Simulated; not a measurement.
The crystal is ZnGaAsSe (zincblende [110] superlattice) (Pmm2).

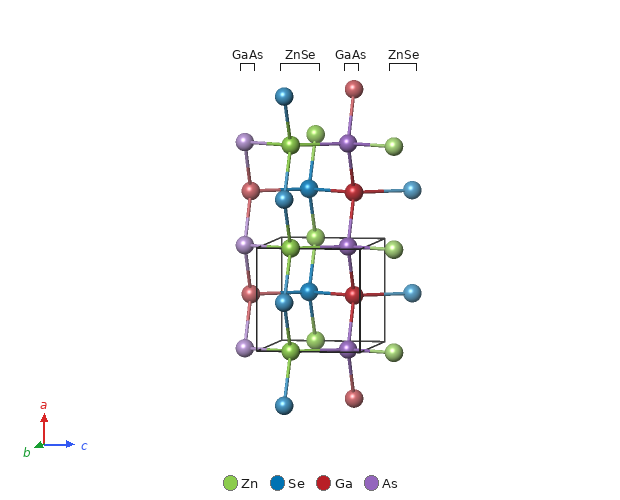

The structure (zinc green, selenium blue, gallium red, arsenic purple). 2×1×1 cells are drawn. Some periodic images of atoms are drawn too.

The structure was built from a prototype and need not be the compound's stable phase.

```cif
data_structure
_symmetry_space_group_name_H-M 'P 1'
_symmetry_Int_Tables_number 1
_cell_length_a 3.9505
_cell_length_b 5.5491
_cell_length_c 4.0038
_cell_angle_alpha 89.996
_cell_angle_beta 90.000
_cell_angle_gamma 90.000
_cell_volume 87.77
loop_
_atom_site_label
_atom_site_type_symbol
_atom_site_fract_x
_atom_site_fract_y
_atom_site_fract_z
_atom_site_occupancy
Zn1 Zn 0.00000 0.98340 0.24996 1
Se2 Se 0.50000 0.24752 0.25003 1
Ga3 Ga 0.50000 0.51399 0.75003 1
As4 As 0.00000 0.75509 0.74998 1
```

The structure was relaxed with LDA. The runs that relaxed it are not among those shown.

Gaps computed with an electronic-structure code without a self-energy: LDA 0.28 eV.

Estimate the G0W0@LDA gap with 4×4×4 mesh, 170 empty bands, screening to 90 eV, PAW set soft_1 files.

About 0.98 eV: on its mesh the run moves the gap from 0.27 eV by +0.71 eV. Bands and cutoff are finite, so the gap is not at the basis limit. The miss can reach some tenths of an eV and take either sign; the mesh is an error of its own. The 4×4×4 mesh is coarse for this cell (its supercell is 16 Å along the shortest edge). The RPA ε∞ on it, from the LDA start, is 24.83, 32.30 and 92.02; such meshes misread the long-range screening, most where the gap is narrow. The RPA ε∞ on this mesh reaches over 25; with a narrow direct gap a coarse mesh can overstate it, and the correction is then too small. The many-body steps are scalar-relativistic: spin-orbit coupling is not in them.

Run times and hardware (LDA, ZnGaAsSe, 4 atoms, cutoff 420 eV), all on 4 threads of Arm Neoverse V1, shared host:

| run | k-mesh | empty bands | screening cutoff | frequencies | wall time |
| --- | --- | --- | --- | --- | --- |
| SCF and bands | 6×4×6 | – | – | – | 10 s |
| G0W0 | 4×4×4 | 170 | 90 eV | contour deformation | 2.9 min |

[Paths, hosts, dates, memory and timing lines, banners, echoed tables and standing remarks are left out of the program output.]

[Logs are printed without paths, hosts, clocks, repeated set-up lines and the standing remarks that a program may print on its own settings, such as how far it seeks lower states.]

[Runs of the session that timed out or met a known fault of the program may be left out.]

[Cells called generated may have been cut or substituted from an entry of the Crystallography Open Database or the Materials Project.]

[Hosts, paths, dates, database ids (printed as entryN), source tags and the programs' standing remarks are cut or masked in the printed files.]
